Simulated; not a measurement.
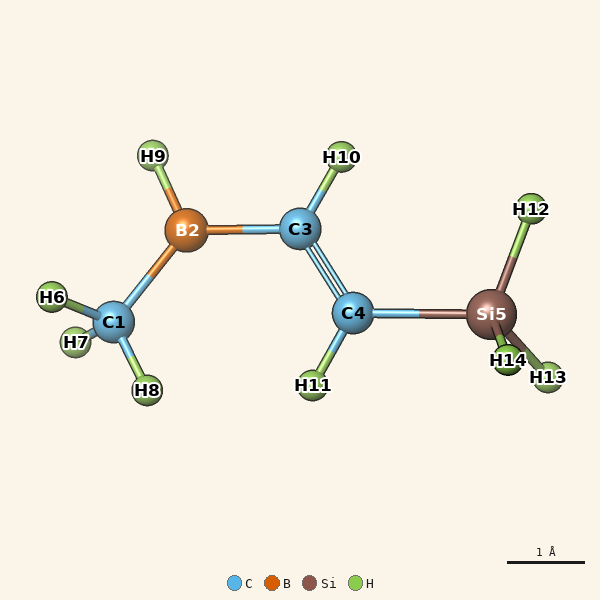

Orthographic view. Distant atoms are faded towards the background colour. The geometry was computed by an optimisation with PBE0-D4/def2-TZVP. No frequency run is at hand to confirm it as a minimum.

Write a MOL file (V2000) with the atoms in numerical order, bonds sorted by atom number with the orders drawn, and coordinates in the frame of the picture: x right, y up, z towards the viewer, origin at the mean position.

```
C3H9BSi
                    3D

 14 13  0  0  0  0  0  0  0  0999 V2000
   -2.3700   -0.4000   -0.3300 C   0  0  0  0  0  0  0  0  0  0  0  0
   -1.4100    0.8100   -0.5500 B   0  0  0  0  0  0  0  0  0  0  0  0
    0.0800    0.8300   -0.1300 C   0  0  0  0  0  0  0  0  0  0  0  0
    0.7800   -0.2800    0.1800 C   0  0  0  0  0  0  0  0  0  0  0  0
    2.6000   -0.3000    0.5900 Si  0  0  0  0  0  4  0  0  0  0  0  0
   -3.1800   -0.0700    0.3300 H   0  0  0  0  0  0  0  0  0  0  0  0
   -2.8700   -0.6700   -1.2700 H   0  0  0  0  0  0  0  0  0  0  0  0
   -1.9300   -1.3000    0.1000 H   0  0  0  0  0  0  0  0  0  0  0  0
   -1.8500    1.7900   -1.0800 H   0  0  0  0  0  0  0  0  0  0  0  0
    0.6300    1.7700   -0.1300 H   0  0  0  0  0  0  0  0  0  0  0  0
    0.2500   -1.2300    0.1800 H   0  0  0  0  0  0  0  0  0  0  0  0
    3.1200    1.0900    0.5700 H   0  0  0  0  0  0  0  0  0  0  0  0
    3.3400   -1.1300   -0.3900 H   0  0  0  0  0  0  0  0  0  0  0  0
    2.8200   -0.9000    1.9400 H   0  0  0  0  0  0  0  0  0  0  0  0
  1  2  1  0
  1  6  1  0
  1  7  1  0
  1  8  1  0
  2  3  1  0
  2  9  1  0
  3  4  2  0
  3 10  1  0
  4  5  1  0
  4 11  1  0
  5 12  1  0
  5 13  1  0
  5 14  1  0
M  END
```

Run time: the PBE0-D4/def2-TZVP relaxation behind this (14 atoms in its input) took 59 s (wall time) on 4 threads of Arm Neoverse V1. The command was `dft run in.yaml --threads 4 --pin off --events-out ev --progress --plain --max-ram 10444MiB`. The host was shared, so the time is rough. The program was a development build.
